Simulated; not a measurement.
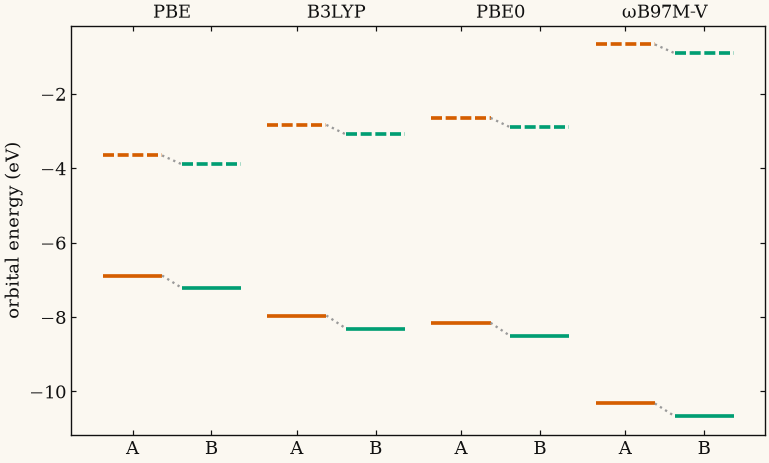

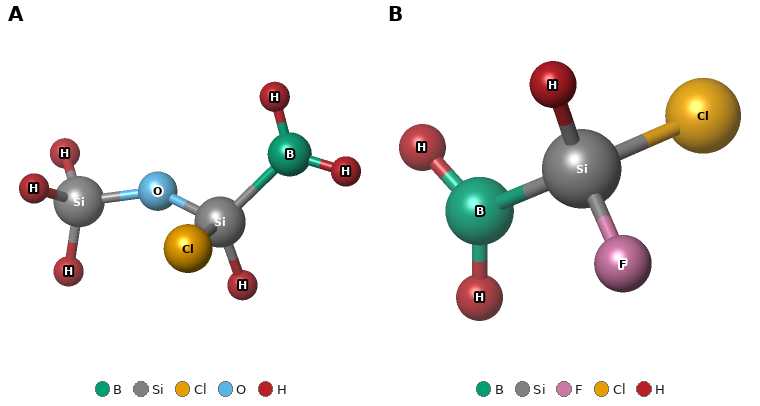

One change: A, BSi₂H₆OCl (SMILES B[Si@@H](Cl)O[SiH3]), becomes B, BSiH₃ClF (SMILES B[Si@@H](F)Cl). SiH₃O (bound through O) on Si is replaced by F. HOMO (solid) and LUMO (dashed) computed in def2-TZVPP at PBE0-D4/def2-TZVP geometries, both minima by their frequencies, gas phase.

What does the change do to HOMO and LUMO?

Answer. PBE: the HOMO falls by 0.33 eV, the LUMO falls by 0.24 eV, and the separation goes from 3.23 to 3.32 eV. B3LYP: the HOMO falls by 0.35 eV, the LUMO falls by 0.26 eV, and the separation goes from 5.12 to 5.22 eV. PBE0: the HOMO falls by 0.36 eV, the LUMO falls by 0.25 eV, and the separation goes from 5.51 to 5.61 eV. ωB97M-V: the HOMO falls by 0.34 eV, the LUMO falls by 0.23 eV, and the separation goes from 9.65 to 9.76 eV.

Do the functionals agree on the effect?

Answer. They agree on the direction for both levels; the HOMO shift lies between −0.36 and −0.33 eV and the LUMO shift between −0.26 and −0.23 eV, while the separations themselves differ by up to 6.4 eV between functionals.

Note: one conformer of each flexible molecule.
